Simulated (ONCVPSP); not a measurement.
# Nb: pseudopotential generation

System: niobium (Nb, Z = 41), core [Ar] 3d10, reference valence 4s2 4p6 4d4 5s1, valence charge 13.
Method: ONCV potential, PBE, non-relativistic, made with ONCVPSP 4.0.1.

Input:
```
# ATOM AND REFERENCE CONFIGURATION
# atsym  z   nc   nv     iexc    psfile
  Nb 41.00    6    4        4      upf
#
#   n    l    f
    1    0    2.00
    2    0    2.00
    2    1    6.00
    3    0    2.00
    3    1    6.00
    3    2   10.00
    4    0    2.00
    4    1    6.00
    4    2    4.00
    5    0    1.00
#
# PSEUDOPOTENTIAL AND OPTIMIZATION
# lmax
    2
#
#   l,   rc,      ep,       ncon, nbas, qcut
    0    2.20    0.00    4    7    6.70
    1    2.05    0.00    4    8    6.70
    2    1.80    0.00    3    6    5.50
#
# LOCAL POTENTIAL
# lloc, lpopt,  rc(5),   dvloc0
    4    5    1.65    2.00
#
# VANDERBILT-KLEINMAN-BYLANDER PROJECTORs
# l, nproj, debl
    0    3    3.90
    1    1    1.80
    2    2    1.20
#
# MODEL CORE CHARGE
# icmod, fcfact, rcfact
    2    0.82    1.15
#
# LOG DERIVATIVE ANALYSIS
# epsh1, epsh2, depsh
   -4.00    5.00    0.02
#
# OUTPUT GRID
# rlmax, drl
    6.00    0.01
#
# TEST CONFIGURATIONS
# ncnf
    4
# nvcnf
#   n    l    f
    4
    4    0    2.00
    4    1    6.00
    4    2    4.00
    5    0    0.00
#
    4
    4    0    2.00
    4    1    6.00
    4    2    3.00
    5    0    0.00
#
    4
    4    0    2.00
    4    1    6.00
    4    2    2.00
    5    0    0.00
#
    4
    4    0    2.00
    4    1    6.00
    4    2    1.00
    5    0    0.00
#
```

The log's header says scalar-relativistic, as this program prints it for non-relativistic runs too.

Hardware: 1 CPU thread, shared host.

Run as:
```bash
oncvpspnr.x < Nb.dat > Nb.out
```

Log (extracts):
```
ONCVPSP  (Optimized Norm-Conservinng Vanderbilt PSeudopotential)
scalar-relativistic version 4.0.1

#   n    l    f        energy (Ha)
    1    0    2.00    -6.7469438E+02
    2    0    2.00    -9.2842720E+01
    2    1    6.00    -8.5303680E+01
    3    0    2.00    -1.5430896E+01
    3    1    6.00    -1.2565318E+01
    3    2   10.00    -7.3289113E+00
    4    0    2.00    -2.0349956E+00
    4    1    6.00    -1.2466052E+00
    4    2    4.00    -1.1900548E-01
    5    0    1.00    -1.3661783E-01

Reference configufation results
  iterations    25
  all-electron total energy (Ha)   -3.75503042D+03

Begin loop to  construct optimized pseudo wave functions
and semi-local pseudopoentials for all angular momenta

   Wellstate for l =  0  n =  7
     eigenvalue =   3.7634
     asymptotic potential =   4.2634
     half-point radius =  3.4933

Calculating optimized projector #   1

 for l=   0

    Fraction of norm inside rc  0.980263
    Optimizing pswf for qcut=   6.71 a_B^-1,  ecut=  22.50 Ha
    Residual kinetic energy error=  5.55D-08 Ha

    Energy error per electron        Cutoff
         Ha          eV             Ha
         0.01000     0.27211        6.65
         0.00100     0.02721       11.91
         0.00010     0.00272       15.20
         0.00001     0.00027       17.58

Calculating optimized projector #   2

 for l=   0

    Fraction of norm inside rc  0.088790
    Optimizing pswf for qcut=   6.71 a_B^-1,  ecut=  22.50 Ha
    Residual kinetic energy error=  6.90D-08 Ha

    Energy error per electron        Cutoff
         Ha          eV             Ha
         0.01000     0.27211        3.18
         0.00100     0.02721       10.87
         0.00010     0.00272       14.92
         0.00001     0.00027       17.90

Calculating optimized projector #   3

 for l=   0

    Fraction of norm inside rc  0.143283
    Optimizing pswf for qcut=   6.71 a_B^-1,  ecut=  22.50 Ha
    Residual kinetic energy error=  3.65D-05 Ha

    Energy error per electron        Cutoff
         Ha          eV             Ha
         0.01000     0.27211       12.81
         0.00100     0.02721       18.09
         0.00010     0.00272       21.43
         0.00001     0.00027       28.47

Calculating optimized projector #   1

 for l=   1

    Fraction of norm inside rc  0.923655
    Optimizing pswf for qcut=   6.70 a_B^-1,  ecut=  22.43 Ha
    Residual kinetic energy error=  4.77D-08 Ha

    Energy error per electron        Cutoff
         Ha          eV             Ha
         0.01000     0.27211        8.55
         0.00100     0.02721       11.13
         0.00010     0.00272       13.24
         0.00001     0.00027       15.21

   Wellstate for l =  2  n =  5
     eigenvalue =   1.0810
     asymptotic potential =   1.5810
     half-point radius =  3.3385

Calculating optimized projector #   1

 for l=   2

    Fraction of norm inside rc  0.449068
    Optimizing pswf for qcut=   5.50 a_B^-1,  ecut=  15.15 Ha
    Residual kinetic energy error=  5.84D-04 Ha

    Energy error per electron        Cutoff
         Ha          eV             Ha
         0.01000     0.27211       10.96
         0.00100     0.02721       14.38
         0.00010     0.00272       35.57
         0.00001     0.00027       59.85

Calculating optimized projector #   2

 for l=   2

    Fraction of norm inside rc  0.208528
    Optimizing pswf for qcut=   5.50 a_B^-1,  ecut=  15.15 Ha
    Residual kinetic energy error=  1.65D-03 Ha

    Energy error per electron        Cutoff
         Ha          eV             Ha
         0.01000     0.27211       12.54
         0.00100     0.02721       15.92
         0.00010     0.00272       26.68
         0.00001     0.00027       45.09

Construct Vanderbilt / Kleinmman-Bylander projectors

B matrix Hermiticity error, ll=   0
   1   2    2.5908E-09
   1   3    8.0147E-09
   2   3   -3.4939E-08

  Orthonormal projector coefficients  6.0244E+00  5.9895E-01 -7.3840E-02

B matrix Hermiticity error, ll=   2
   1   2    3.2786E-08

  Orthonormal projector coefficients -1.6888E+00 -7.9802E-01

Model core correction analysis
  based on d2Exc/dn_idn_j

d2excae - all-electron derivatives

   -3.298589D-02   -2.955770D-02   -1.447523D-02   -1.740972D-03
   -2.955791D-02   -2.785425D-02   -1.599640D-02   -2.225749D-03
   -1.447539D-02   -1.599647D-02   -1.782343D-02   -1.166947D-02
   -1.740671D-03   -2.224986D-03   -1.166567D-02   -2.803947D-02

d2excps - pseudofunction derivatives with no core correction

   -4.190616D-02   -3.239522D-02   -1.441858D-02   -2.554172D-03
   -3.239605D-02   -3.036143D-02   -1.666273D-02   -2.497235D-03
   -1.441868D-02   -1.666281D-02   -1.832976D-02   -1.167056D-02
   -2.554557D-03   -2.496504D-03   -1.166677D-02   -2.810034D-02

rms 2nd derivative error    2.556724E-03

amplitude prefactor, scale prefactor
   23.1040    1.0584

d2excps - pseudofunction derivatives with core correction

   -2.873032D-02   -2.738473D-02   -1.395517D-02   -1.520671D-03
   -2.738471D-02   -2.786037D-02   -1.656990D-02   -2.078231D-03
   -1.395523D-02   -1.656995D-02   -1.850122D-02   -1.160831D-02
   -1.520352D-03   -2.077465D-03   -1.160451D-02   -2.802230D-02

rms 2nd derivative error    1.354647E-03

Pseudoatom total energy  -56.950829

Diagnostic tests using Vanderbilt-Kleinman-Bylander pseudopotentials
  1 or more projectors used as specified by nproj input data

   l    rcore       rmatch      e in        delta e   norm test  slope test

   0   2.2105438   2.2776607  -2.0349956   0.0000000   1.0000002   1.0000002
   0   2.2105438   2.2776607  -0.1366178   0.0000000   1.0000000   1.0000000
   0   2.2105438   2.2776607   3.7633822   0.0000001   0.9999999   0.9999999

   1   2.0574219   2.1198897  -1.2466052   0.0000001   1.0000001   1.0000001

   2   1.8037144   1.8584791  -0.1190055  -0.0000356   0.9999597   0.9996566
   2   1.8037144   1.8584791   1.0809945  -0.0000095   0.9999692   0.9999692

 Testing for bound ghosts
   n   l    E NL Schr. Eq   E Basis Diag.   E Cutoff

   1   0       -2.034996       -2.034995     54.28
   2   0       -0.136618       -0.114020     54.28

   2   1       -1.246605       -1.246603     52.92

   3   2       -0.119041       -0.109116     56.37

 Testing for highly-localized positive-energy ghosts
       l    <radius>/rc     E Basis Diag.   E Cutoff

Test configuration 0

   n   l     f        eae           eps        diff
   1   0  2.0000 -674.69437531
   2   0  2.0000  -92.84271990
   2   1  6.0000  -85.30367987
   3   0  2.0000  -15.43089570
   3   1  6.0000  -12.56531839
   3   2 10.0000   -7.32891129
   4   0  2.0000   -2.03499557   -2.03499553    3.67D-08
   4   1  6.0000   -1.24660517   -1.24660511    6.31D-08
   4   2  4.0000   -0.11900548   -0.11904105   -3.56D-05
   5   0  1.0000   -0.13661783   -0.13661783    0.00D+00

    Total energies and differences
      AE_ref= -3.75503042D+03  AE_tst= -3.75503042D+03  dif=  0.00D+00
      PS_ref= -5.69508287D+01  PS_tst= -5.69508287D+01  dif=  2.13D-13
      PSP excitation error= -2.13D-13

Test configuration 1

   n   l     f        eae           eps        diff
   1   0  2.0000 -674.92771164
   2   0  2.0000  -93.07266452
   2   1  6.0000  -85.53386293
   3   0  2.0000  -15.66170862
   3   1  6.0000  -12.79610784
   3   2 10.0000   -7.55943727
   4   0  2.0000   -2.26814877   -2.26947373   -1.32D-03
   4   1  6.0000   -1.48080931   -1.48136264   -5.53D-04
   4   2  4.0000   -0.34709880   -0.34711347   -1.47D-05

    Total energies and differences
      AE_ref= -3.75503042D+03  AE_tst= -3.75479867D+03  dif=  2.32D-01
      PS_ref= -5.69508287D+01  PS_tst= -5.67190403D+01  dif=  2.32D-01
      PSP excitation error= -4.08D-05

Test configuration 2

   n   l     f        eae           eps        diff
   1   0  2.0000 -675.34815768
   2   0  2.0000  -93.49781539
   2   1  6.0000  -85.95864539
   3   0  2.0000  -16.08445453
   3   1  6.0000  -13.21888891
   3   2 10.0000   -7.98269448
   4   0  2.0000   -2.67935755   -2.67935848   -9.27D-07
   4   1  6.0000   -1.88563338   -1.88544009    1.93D-04
   4   2  3.0000   -0.71212888   -0.71198701    1.42D-04

    Total energies and differences
      AE_ref= -3.75503042D+03  AE_tst= -3.75427506D+03  dif=  7.55D-01
      PS_ref= -5.69508287D+01  PS_tst= -5.61954476D+01  dif=  7.55D-01
      PSP excitation error= -2.01D-05

Test configuration 3

   n   l     f        eae           eps        diff
   1   0  2.0000 -675.85419872
   2   0  2.0000  -94.01110584
   2   1  6.0000  -86.47147236
   3   0  2.0000  -16.59148579
   3   1  6.0000  -13.72599772
   3   2 10.0000   -8.49072916
   4   0  2.0000   -3.16067716   -3.15836879    2.31D-03
   4   1  6.0000   -2.35718771   -2.35520390    1.98D-03
   4   2  2.0000   -1.13923037   -1.13795407    1.28D-03

    Total energies and differences
      AE_ref= -3.75503042D+03  AE_tst= -3.75335385D+03  dif=  1.68D+00
      PS_ref= -5.69508287D+01  PS_tst= -5.52748247D+01  dif=  1.68D+00
      PSP excitation error=  5.66D-04

Test configuration 4

psatom: WARNING lschvkbb convergence error n,l,iter=   3   2   3
ea(ii),et,emin,emax -1.190410E-01 -1.309452E-01 -1.309452E-01 -1.309452E-01
run_config: WARNING for fully non-local PS atom, stg. 1
 WARNING no output for configuration 5
```

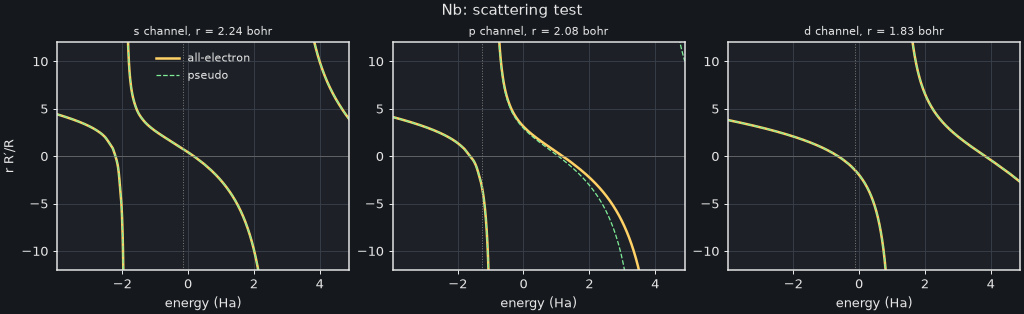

*Logarithmic derivatives r R′/R at the test radius against energy, all-electron atom (solid) and pseudo-atom (dashed). Here R(r) is the radial function. The dotted line marks the reference energy of the channel. Not drawn: f: not judged.*

- Ghost states: the plot shows none: pseudo and all-electron curves have the same branches in all channels drawn. The separate test gives: no bound ghost flagged; no localised positive-energy state flagged.
- Zeros of the logarithmic derivative: s: all-electron -2.2 and 0.2 Ha, pseudo -2.2 and 0.2 Ha; p: all-electron -1.6 and 1.2 Ha, pseudo -1.6 and 1.1 Ha; d: all-electron -0.6 and 3.8 Ha, pseudo -0.6 and 3.8 Ha.

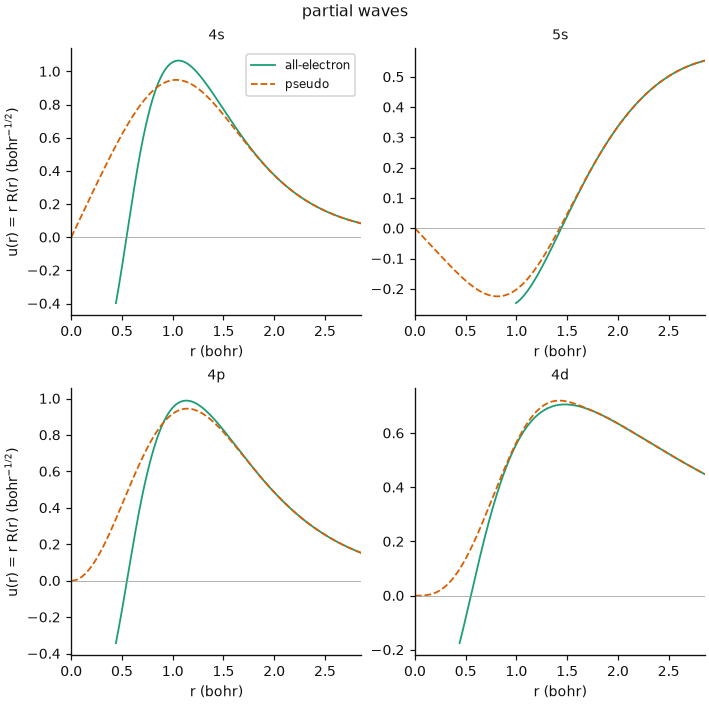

*Pseudo-waves (dashed) against the all-electron radial functions (solid). The innermost oscillations of some all-electron curves aren't drawn. Reference configuration 4s2 4p6 4d4 5s1.*

- Matching radii: 4s at 2.20 bohr; 5s at 2.20 bohr; 4p at 2.05 bohr; 4d at 1.80 bohr. The curves merge smoothly, so the plot gives these only roughly.
- Nodes of the pseudo-waves: 4s has no node; 5s has a node at about 1.4 bohr; 4p has no node; 4d has no node. A node in 5s is expected, since a lower shell of the same l is also in the valence and the two must stay orthogonal.
- Cutoffs needed: 14 Ha (loose) and 36 Ha (tight), as the cutoffs at which the residual kinetic energy of the hardest occupied pseudo-wave falls to 1 and 0.1 mHa per electron.

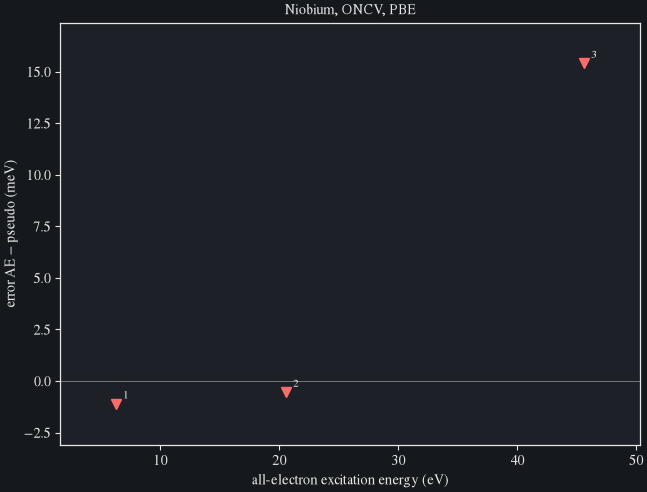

*Errors, all-electron minus pseudo, of the energies of valence configurations relative to the unpolarised reference 4s2 4p6 4d4 5s1. Points: 1 = 4s2 4p6 4d4 5s0; 2 = 4s2 4p6 4d3 5s0; 3 = 4s2 4p6 4d2 5s0. Not all tests gave a result: 1 of 4 tests not solved.*

- Worst configuration: 4s2 4p6 4d2 5s0 (charge +3): the error is +15 meV on an all-electron energy of +45.62 eV relative to the reference, or 0.034 %.
- Errors in meV: 4s2 4p6 4d4 5s0: -1.1; 4s2 4p6 4d3 5s0: -0.5; 4s2 4p6 4d2 5s0: +15.
- Configurations within 10 meV and within 50 meV: 2 and 3 of 3.

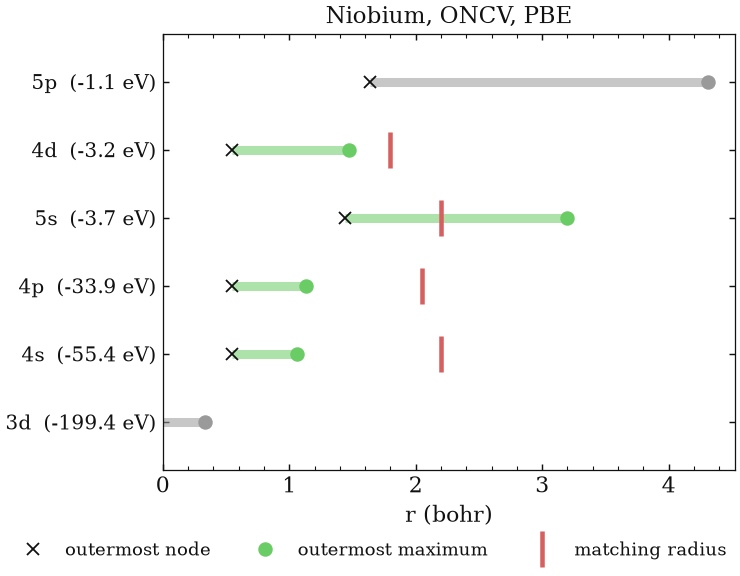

*Outer shells of the all-electron reference atom: each bar runs from the outermost node (or the nucleus) to the outermost maximum of u(r); the tick is the radius chosen for the pseudo-wave. Shells without a tick have no pseudo-wave of their own. Levels, nodes and maxima are from ld1.x, non-relativistic.*

- Radii against the shells: 4s: 2.20 bohr, outside the maximum; 4p: 2.05 bohr, outside the maximum; 5s: 2.20 bohr, between node and maximum; 4d: 1.80 bohr, outside the maximum.

Results in brief:

- outcome: generated
- cutoffs needed: 14 Ha and 36 Ha (the cutoffs at which the residual kinetic energy of the hardest occupied pseudo-wave falls to 1 and 0.1 mHa per electron)
- ghost test: no bound ghost flagged; no localised positive-energy state flagged
- configuration tests: 1 of 4 tests not solved
- rms error of d²Exc/dni dnj: 2.56 mHa without and 1.35 mHa with the model core
- largest excitation error among the tests solved: +15 meV (all-electron minus pseudo) for 4s2 4p6 4d2 5s0
- range over which the phases arctan(r R′/R) at the test radius agree within 0.05 rad (a looser test near the poles than one of phase shifts): s: over the whole range computed; p: up to about 0.4 Ha; d: over the whole range computed; f: not judged, local potential alone
- wall time: 4.4 s

Notes:

Warnings of the program, in the generation or the tests: psatom: WARNING lschvkbb convergence error n,l,iter= 3 2 3.
